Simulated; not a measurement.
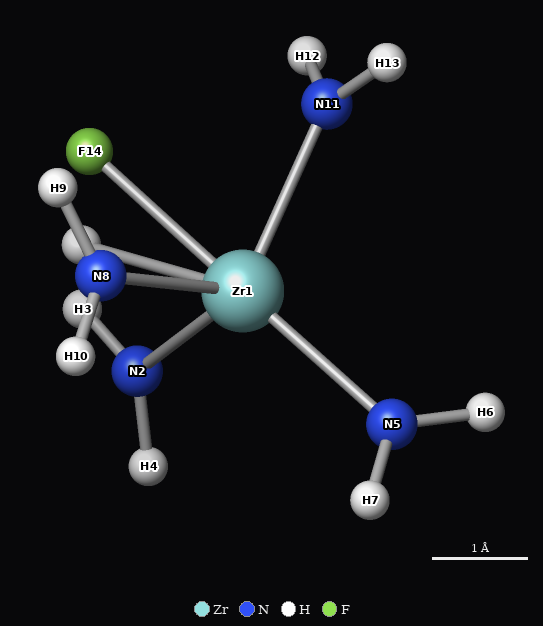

The input geometry (ball-and-stick view, seen at a tilt; atoms are numbered from 1 in the order of the input). Sticks mark near contacts.

Run report: ZrN4H9F, geometry relaxation (part 1 of 2)

System: ZrN4H9F.
Method: RKS PBE/def2-SVP.

The input holds or restrains some coordinates. It belongs to a series of runs on one base structure; here: pulled along the bonds that form and break, towards end A. Figures and captions count atoms from 1; the log counts them from 0 in places.

### The program's output
```
The last accepted step is kept in [file] (removed where the run ends without a failure and the disk answers)
Engine: dft, aarch64-unknown-linux-gnu
Functional definition: PBE
  parameter kappa = 0.804
  parameter beta = 0.06672455060314922
  exchange = pbe_x(kappa = kappa, mu = beta*pi^2/3)
  correlation = pbe_c(beta = beta)
1636 factors; their error is unknown
mean field evaluation 1: about -10053.6308 eV, gradient 1.3e2 eV
mean field evaluation 2: about -9718.6097 eV, gradient 3.3e2 eV
mean field evaluation 4: about -10085.2247 eV, gradient 3.4e1 eV
mean field evaluation 8: about -10088.1842 eV, gradient 9.0e-1 eV
mean field evaluation 16: about -10088.1185 eV, gradient 1.4e-2 eV
mean field -10088.11854366 eV, -370.7315185073 hartree, gradient 2.0e-5 eV, S^2 0.000000; 0 other end points of the search recorded, 0 dependent functions left out
the calculation of the forces begins
reference -10088.11864304 eV, -370.7315221593 hartree; 29, 29 occupied and 117, 117 virtual orbitals, 1636 factors
relax step   1: F+E_penalty+E_count = -10088.11854366 eV  Δ(F+E_penalty+E_count) = +0.000e0 eV  max|allowed force component| = 3.616e0 eV/Å  E_restraint = 25.25226477 eV  max|allowed force component, restraints' pulls added| = 2.715e1 eV/Å  Δτ_max = 0.0000 Å  (35 SCF iters, accepted)
  distance Zr 0 - F 13 = 2.2800 Å
  distance H 14 - N 1 = 1.5553 Å
  distance Zr 0 - N 1 = 2.5600 Å
  distance H 14 - F 13 = 1.4244 Å
these checks for a lower state are left out or cut short: starts, cluster_reference, orbital_swaps, neighbouring_geometries, increment
1636 factors; their error is unknown
mean field evaluation 32: about -10088.8934 eV, gradient 2.1e-5 eV
mean field -10088.89339455 eV, -370.7599937521 hartree, gradient 2.1e-5 eV, S^2 0.000000; 0 other end points of the search recorded, 0 dependent functions left out
[... from here on the field's lines of each further geometry are left out, up to the last ...]
relax step   2: F+E_penalty+E_count = -10088.89339455 eV  Δ(F+E_penalty+E_count) = -7.749e-1 eV  max|allowed force component| = 3.979e0 eV/Å  E_restraint = 11.34528562 eV  max|allowed force component, restraints' pulls added| = 1.999e1 eV/Å  Δτ_max = 0.1949 Å  (40 SCF iters, accepted)
relax step   3: F+E_penalty+E_count = -10089.55029260 eV  Δ(F+E_penalty+E_count) = -6.569e-1 eV  max|allowed force component| = 5.105e0 eV/Å  E_restraint = 3.84165262 eV  max|allowed force component, restraints' pulls added| = 8.972e0 eV/Å  Δτ_max = 0.1948 Å  (39 SCF iters, accepted)
relax step   4: F+E_penalty+E_count = -10090.18791265 eV  Δ(F+E_penalty+E_count) = -6.376e-1 eV  max|allowed force component| = 4.415e0 eV/Å  E_restraint = 0.85065349 eV  max|allowed force component, restraints' pulls added| = 6.780e0 eV/Å  Δτ_max = 0.1947 Å  (34 SCF iters, accepted)
relax step   5: F+E_penalty+E_count = -10091.10498008 eV  Δ(F+E_penalty+E_count) = -9.171e-1 eV  max|allowed force component| = 1.819e0 eV/Å  E_restraint = 0.05953264 eV  max|allowed force component, restraints' pulls added| = 1.989e0 eV/Å  Δτ_max = 0.1999 Å  (38 SCF iters, accepted)
relax step   6: F+E_penalty+E_count = -10091.47633706 eV  Δ(F+E_penalty+E_count) = -3.714e-1 eV  max|allowed force component| = 1.097e0 eV/Å  E_restraint = 0.04519686 eV  max|allowed force component, restraints' pulls added| = 2.075e0 eV/Å  Δτ_max = 0.1949 Å  (38 SCF iters, accepted)
relax step   7: F+E_penalty+E_count = -10091.61121543 eV  Δ(F+E_penalty+E_count) = -1.349e-1 eV  max|allowed force component| = 1.193e0 eV/Å  E_restraint = 0.02989816 eV  max|allowed force component, restraints' pulls added| = 1.099e0 eV/Å  Δτ_max = 0.2000 Å  (31 SCF iters, accepted)
relax step   8: F+E_penalty+E_count = -10091.72606648 eV  Δ(F+E_penalty+E_count) = -1.149e-1 eV  max|allowed force component| = 1.137e0 eV/Å  E_restraint = 0.02820393 eV  max|allowed force component, restraints' pulls added| = 3.814e-1 eV/Å  Δτ_max = 0.2000 Å  (37 SCF iters, accepted)
relax step   9: F+E_penalty+E_count = -10091.80366530 eV  Δ(F+E_penalty+E_count) = -7.760e-2 eV  max|allowed force component| = 1.136e0 eV/Å  E_restraint = 0.02758110 eV  max|allowed force component, restraints' pulls added| = 3.095e-1 eV/Å  Δτ_max = 0.2000 Å  (35 SCF iters, accepted)
relax step  10: F+E_penalty+E_count = -10091.78833185 eV  Δ(F+E_penalty+E_count) = +1.533e-2 eV  max|allowed force component| = 1.155e0 eV/Å  E_restraint = 0.03647560 eV  max|allowed force component, restraints' pulls added| = 1.155e0 eV/Å  Δτ_max = 0.1979 Å  (35 SCF iters, rejected (line search))
relax step  11: F+E_penalty+E_count = -10091.85006083 eV  Δ(F+E_penalty+E_count) = -4.640e-2 eV  max|allowed force component| = 1.072e0 eV/Å  E_restraint = 0.02688066 eV  max|allowed force component, restraints' pulls added| = 2.745e-1 eV/Å  Δτ_max = 0.0988 Å  (30 SCF iters, accepted)
relax step  12: F+E_penalty+E_count = -10091.89205372 eV  Δ(F+E_penalty+E_count) = -4.199e-2 eV  max|allowed force component| = 1.070e0 eV/Å  E_restraint = 0.02591618 eV  max|allowed force component, restraints' pulls added| = 3.276e-1 eV/Å  Δτ_max = 0.0975 Å  (30 SCF iters, accepted)
relax step  13: F+E_penalty+E_count = -10091.93114041 eV  Δ(F+E_penalty+E_count) = -3.909e-2 eV  max|allowed force component| = 1.009e0 eV/Å  E_restraint = 0.02689552 eV  max|allowed force component, restraints' pulls added| = 4.297e-1 eV/Å  Δτ_max = 0.1489 Å  (31 SCF iters, accepted)
relax step  14: F+E_penalty+E_count = -10091.95921058 eV  Δ(F+E_penalty+E_count) = -2.807e-2 eV  max|allowed force component| = 1.054e0 eV/Å  E_restraint = 0.03732489 eV  max|allowed force component, restraints' pulls added| = 9.454e-1 eV/Å  Δτ_max = 0.1929 Å  (31 SCF iters, accepted)
relax step  15: F+E_penalty+E_count = -10091.98463534 eV  Δ(F+E_penalty+E_count) = -2.542e-2 eV  max|allowed force component| = 1.060e0 eV/Å  E_restraint = 0.02493260 eV  max|allowed force component, restraints' pulls added| = 3.977e-1 eV/Å  Δτ_max = 0.2000 Å  (30 SCF iters, accepted)
relax step  16: F+E_penalty+E_count = -10091.99149917 eV  Δ(F+E_penalty+E_count) = -6.864e-3 eV  max|allowed force component| = 8.317e-1 eV/Å  E_restraint = 0.03737895 eV  max|allowed force component, restraints' pulls added| = 1.076e0 eV/Å  Δτ_max = 0.1986 Å  (32 SCF iters, rejected (line search))
relax step  17: F+E_penalty+E_count = -10092.00171505 eV  Δ(F+E_penalty+E_count) = -1.708e-2 eV  max|allowed force component| = 1.024e0 eV/Å  E_restraint = 0.02485371 eV  max|allowed force component, restraints' pulls added| = 2.332e-1 eV/Å  Δτ_max = 0.0993 Å  (31 SCF iters, accepted)
relax step  18: F+E_penalty+E_count = -10092.01267453 eV  Δ(F+E_penalty+E_count) = -1.096e-2 eV  max|allowed force component| = 9.477e-1 eV/Å  E_restraint = 0.03322079 eV  max|allowed force component, restraints' pulls added| = 7.676e-1 eV/Å  Δτ_max = 0.0966 Å  (32 SCF iters, accepted)
relax step  19: F+E_penalty+E_count = -10092.02193922 eV  Δ(F+E_penalty+E_count) = -9.265e-3 eV  max|allowed force component| = 9.557e-1 eV/Å  E_restraint = 0.02591765 eV  max|allowed force component, restraints' pulls added| = 1.779e-1 eV/Å  Δτ_max = 0.1153 Å  (29 SCF iters, accepted)
relax step  20: F+E_penalty+E_count = -10092.02332034 eV  Δ(F+E_penalty+E_count) = -1.381e-3 eV  max|allowed force component| = 9.923e-1 eV/Å  E_restraint = 0.02476420 eV  max|allowed force component, restraints' pulls added| = 1.245e-1 eV/Å  Δτ_max = 0.2000 Å  (30 SCF iters, accepted)
relax step  21: F+E_penalty+E_count = -10092.02185117 eV  Δ(F+E_penalty+E_count) = +1.469e-3 eV  max|allowed force component| = 1.022e0 eV/Å  E_restraint = 0.02476585 eV  max|allowed force component, restraints' pulls added| = 3.740e-1 eV/Å  Δτ_max = 0.1500 Å  (30 SCF iters, rejected (line search))
relax step  22: F+E_penalty+E_count = -10092.02662534 eV  Δ(F+E_penalty+E_count) = -3.305e-3 eV  max|allowed force component| = 9.753e-1 eV/Å  E_restraint = 0.02449161 eV  max|allowed force component, restraints' pulls added| = 1.626e-1 eV/Å  Δτ_max = 0.0715 Å  (31 SCF iters, accepted)
the calculation of the forces begins
reference -10092.02887806 eV, -370.8752206460 hartree; 29, 29 occupied and 117, 117 virtual orbitals, 1636 factors
relax step  23: F+E_penalty+E_count = -10092.02877545 eV  Δ(F+E_penalty+E_count) = -2.150e-3 eV  max|allowed force component| = 9.805e-1 eV/Å  E_restraint = 0.02540408 eV  max|allowed force component, restraints' pulls added| = 1.137e-1 eV/Å  Δτ_max = 0.0493 Å  (32 SCF iters, accepted)
  distance Zr 0 - F 13 = 3.1778 Å
  distance H 14 - N 1 = 2.2439 Å
  distance Zr 0 - N 1 = 2.1790 Å
  distance H 14 - F 13 = 0.9416 Å
1636 factors; their error is unknown
mean field evaluation 192: about -10091.9297 eV, gradient 8.6e0 eV
```

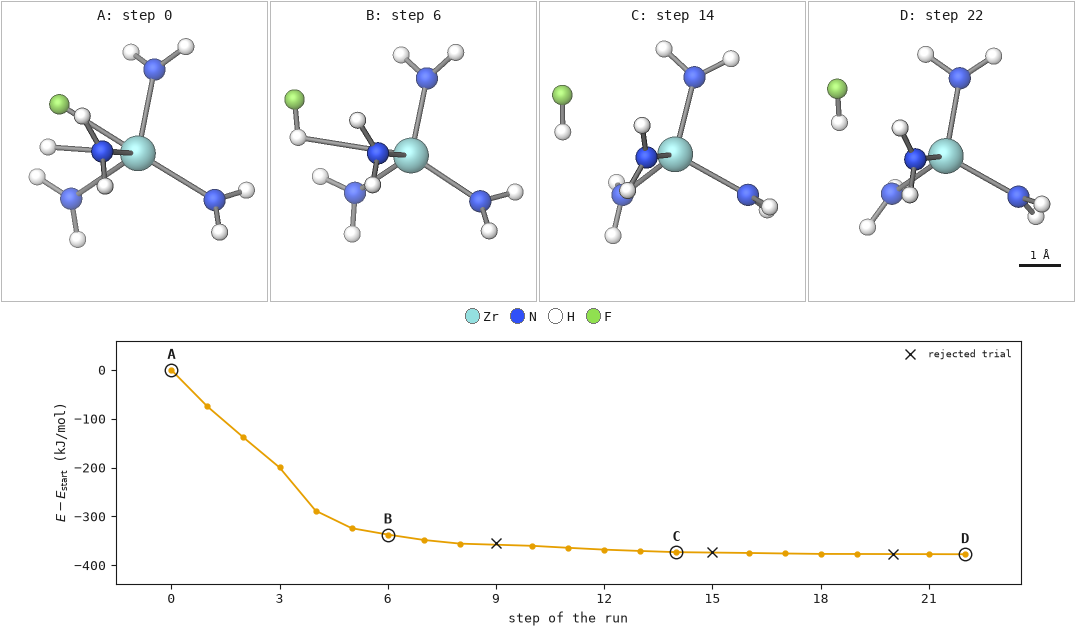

Frames of the restrained relaxation (ball-and-stick view, seen at a tilt) above the curves, on which the letters mark them (the first geometry is step 0 here and step 1 in the log).

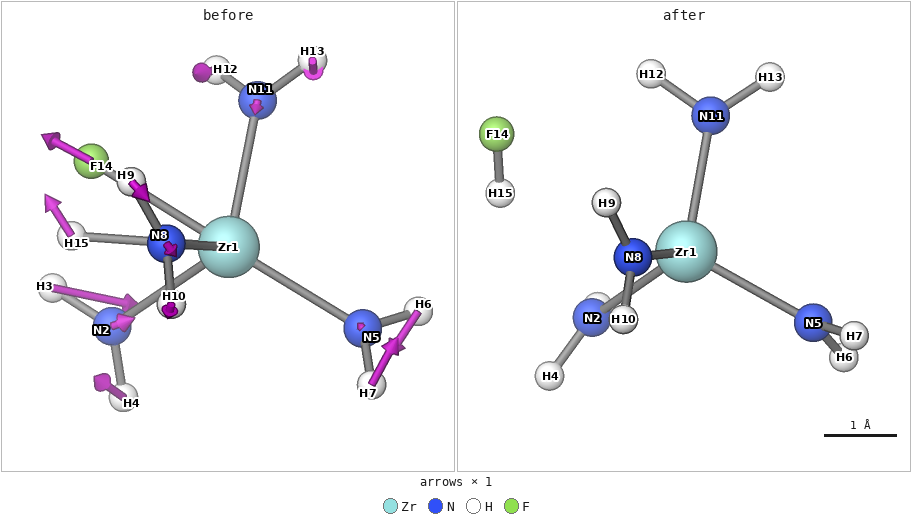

Before (left) and after (right) the restrained relaxation, at one scale (ball-and-stick view, seen at a tilt). The pink arrows give the displacements, at true length. The largest move after the best rigid fit is that of H3, 1.37 Å. By element the largest moves are H 1.37 Å, F 0.92 Å, N 0.40 Å, Zr 0.07 Å. Among the contacts that change: Zr1–F14 2.280 → 3.178 Å, Zr1–H15 2.405 → 2.895 Å, F14–H15 1.424 → 0.942 Å, Zr1–N2 2.560 → 2.179 Å. New bonds form: F14–H15 (1.42 → 0.94 Å). Bonds break: Zr1–F14 (2.28 → 3.18 Å). Among the angles that change: Zr1–N11–H13 120.0° → 134.9°, H3–N2–H4 120.0° → 107.3°, H9–N8–H10 120.0° → 107.9°. Over 22 geometry steps the energy falls by 377.3 kJ/mol. Largest force component: 3.6 eV/Å at the start, 0.98 eV/Å at the end. The line search rejected the trial steps at points 9, 15, 20 (counted from 0) and went back. (Atoms are counted from 1 in the order of the input.)

```
mean field -10092.02877545 eV, -370.8752168749 hartree, gradient 1.6e-5 eV, S^2 0.000000; 1 other end points of the search recorded, 0 dependent functions left out
the calculation of the forces begins
reference -10092.02887806 eV, -370.8752206460 hartree; 29, 29 occupied and 117, 117 virtual orbitals, 1636 factors
Total energy: -10092.02887806 eV, -370.8752206460 hartree
Atom 0 at     0.058491     0.038101     0.000931 Å, force    -0.057949    -0.072355     0.980480 eV/Å
Atom 1 at     0.097242    -0.038098     2.178268 Å, force    -0.519399     0.010582    -0.966794 eV/Å
Atom 2 at     0.237734    -0.907704     2.709457 Å, force    -0.010404     0.030604    -0.015447 eV/Å
Atom 3 at     0.248470     0.743770     2.827290 Å, force     0.016745    -0.006816    -0.011397 eV/Å
Atom 4 at     1.976850    -0.052899    -0.713006 Å, force     0.027819     0.008849    -0.024201 eV/Å
Atom 5 at     2.767866    -0.532053    -0.265349 Å, force    -0.003873     0.013789    -0.016338 eV/Å
Atom 6 at     2.337462     0.454921    -1.531041 Å, force    -0.016902    -0.026380     0.041957 eV/Å
Atom 7 at    -0.758630     1.780895    -0.705893 Å, force    -0.024783     0.026058     0.008400 eV/Å
```

Time and hardware: a run of the PBE/def2-SVP relaxation behind this (15 atoms in its input) needed 45 s of wall time on 4 threads of Arm Neoverse V2, with a peak memory of 0.22 GiB. The command was `dft run input.yaml --threads 4 --pin off --max-ram 5120MiB --backend cpu --events-out ev --progress --plain --runs-dir out`. The host was shared with other jobs. The program was a development build.
